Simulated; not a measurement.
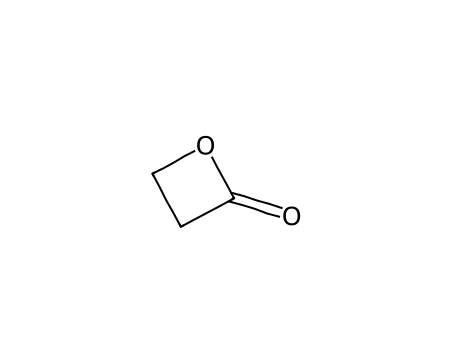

The drawing above gives the connectivity. The computed structure is the end point of a PBE0-D4/def2-TZVP optimisation.

Describe the 3D structure.

The molecule is C3H4O2. As SMILES it reads `O=C1CCO1`. Independent rings (smallest set): 1 of 4 members. Among its groups: ester. The point group is Cs. Coordination, clear cases only: 1 O bent.

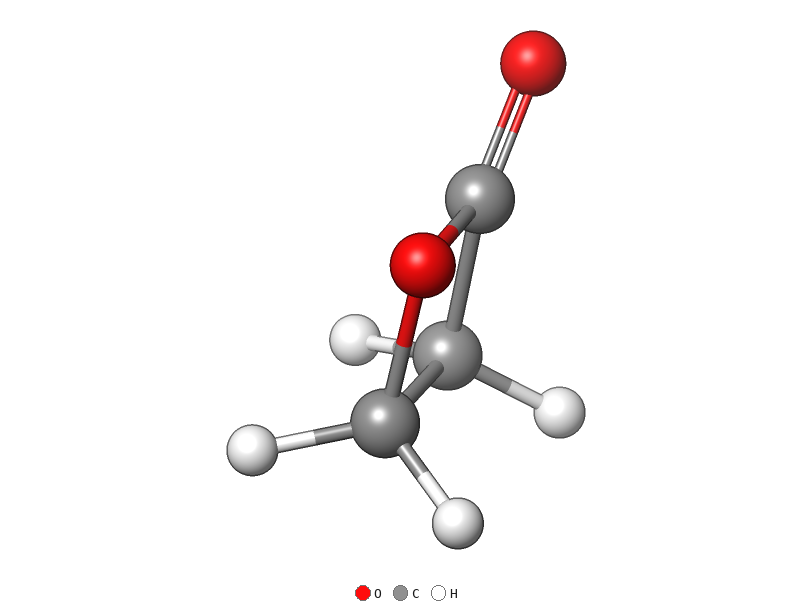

Timing: a run of the PBE0-D4/def2-TZVP relaxation behind this (9 atoms in its input) needed 13 s of wall time on 4 threads of Arm Neoverse V1. The host was shared, and the program was a development build.
